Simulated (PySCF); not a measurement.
**C₈H₄Re (charge +1, triplet): density, localisation and related maps**

Input file:

```
mol = gto.M(atom='''
Re     0.00000     0.00000     0.00000
C      1.11288     1.11288     1.11288
C      1.82891     1.82891     1.82891
H      2.45309     2.45309     2.45309
C     -1.11288    -1.11288     1.11288
C     -1.82891    -1.82891     1.82891
H     -2.45309    -2.45309     2.45309
C      1.11288    -1.11288    -1.11288
C      1.82891    -1.82891    -1.82891
H      2.45309    -2.45309    -2.45309
C     -1.11288     1.11288    -1.11288
C     -1.82891     1.82891    -1.82891
H     -2.45309     2.45309    -2.45309''',
    basis={'Re': 'def2-SVP', 'C': 'def2-SVP', 'H': 'def2-SVP'},
    ecp={'Re': 'def2-SVP'},
    charge=1, spin=2)
mf = dft.UKS(mol, xc='R2SCAN')
mf.grids.atom_grid = (75, 302)  # f atoms: at least (60, 302), unpruned
mf = mf.density_fit()  # Re def2-universal-JKFIT, C def2-universal-JKFIT, H def2-universal-JKFIT
mf.conv_tol = 1e-09; mf.max_cycle = 55
mf.kernel(dm0)
```

Command:

```sh
OMP_NUM_THREADS=4 python run.py
```

⟨S²⟩ = 2.09, above the pure value of 2.00; core potentials replace the inner electrons of Re.

Computed with UKS r2SCAN, Re def2-SVP with ECP60, C def2-SVP, H def2-SVP; non-relativistic Hamiltonian with scalar-relativistic core potentials where named; density fitting (PySCF).

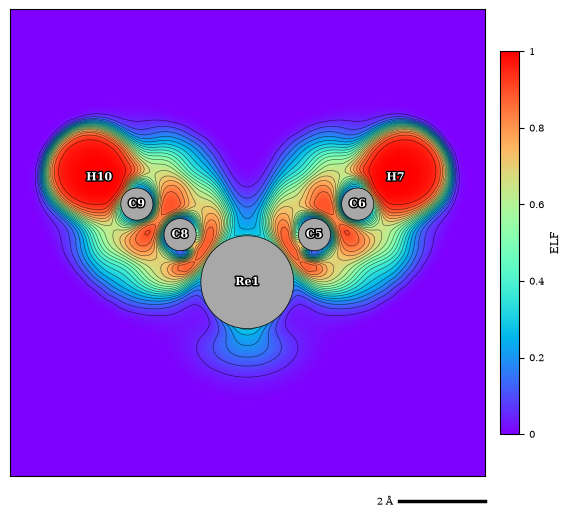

Figure 1. ELF on the plane of atoms C5, Re1 and C8. Grey discs cover the atomic cores.

### Interpret the plot.

Atoms in the plane: Re, C and H.
C–C (1.24 Å): the ELF peaks at about 0.85 between the atoms (a multiple bond).
C–Re (1.93 Å): the ELF peaks at about 0.90 in the valence shell of C, 0.6 Å from its nucleus, and is about 0.45 at the midpoint.
C–H (1.08 Å): the ELF climbs to about 1 towards the hydrogen, as it does in any bond to H: a covalent bond by its length.

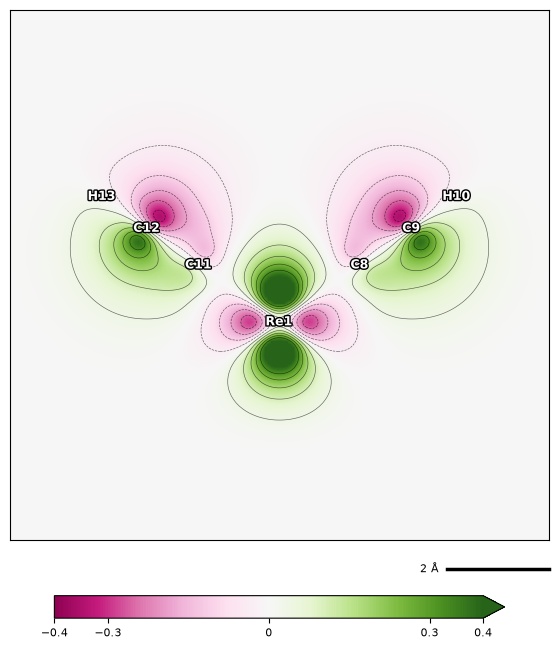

Figure 2. The HOMO (α) on the plane of atoms C8, Re1 and C11 (values in Å⁻³ᐟ²; the overall sign is arbitrary).

### Describe this orbital and give its energy.

It lies mainly on Re1 (about 35 %), C3 (about 10 %), C6 (about 10 %), C9 (about 10 %) and C12 (about 10 %). It is one of a degenerate set, so its orientation is arbitrary. Its energy is −10.56 eV.

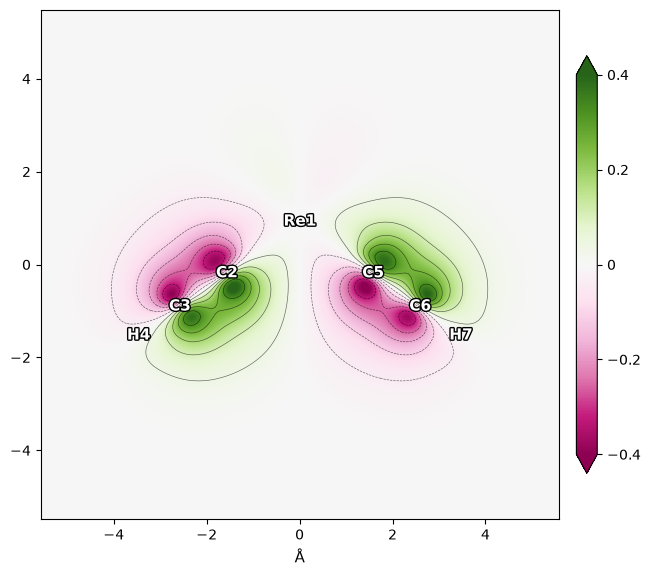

Figure 3. The HOMO (β) on the plane of atoms C2, Re1 and C5 (values in Å⁻³ᐟ²; the overall sign is arbitrary).

### Where does this orbital lie, and at what energy?

Its weight (Hirshfeld) is mainly on C5 (about 15 %), C11 (about 15 %), C6 (about 15 %), C12 (about 15 %), C2 (about 10 %), C3 (about 10 %), C8 (about 10 %) and C9 (about 10 %). It is one of a degenerate set, so its orientation is arbitrary. Its energy is −11.76 eV.

The PySCF run behind this (13 atoms in its input) took 2.9 min of wall time on 4 threads of Arm Neoverse V2. The host was shared with other jobs, which can slow a run.
